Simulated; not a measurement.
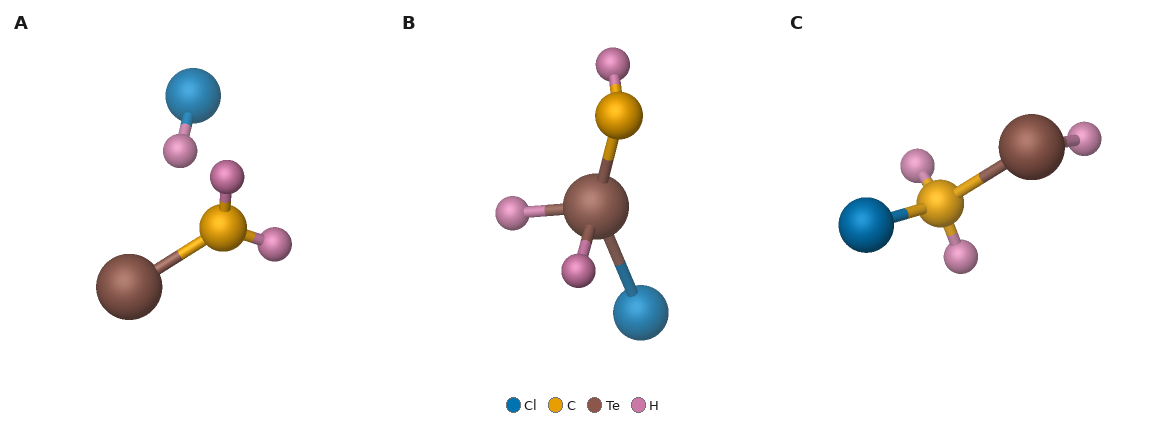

3 stationary structures of one formula. Geometries: PBE0-D4/def2-TZVP. Electronic energies: RHF-CCSD(T) (frozen core)/def2-TZVPP, without zero-point energy. No frequency run is at hand to confirm each as a minimum.

Which structure is the most stable?

Answer. C is lowest (Cs); A lies 15.6 kcal/mol above it (Cs), B lies 118.1 kcal/mol above it (C1).

Time and hardware: 3 timed runs behind this (CCSD(T)/def2-TZVPP; inputs of 6 atoms) took 58 to 77 s of wall time each, on 2 threads of Arm Neoverse V2. The hosts were shared, so the times are rough. The program was a development build.
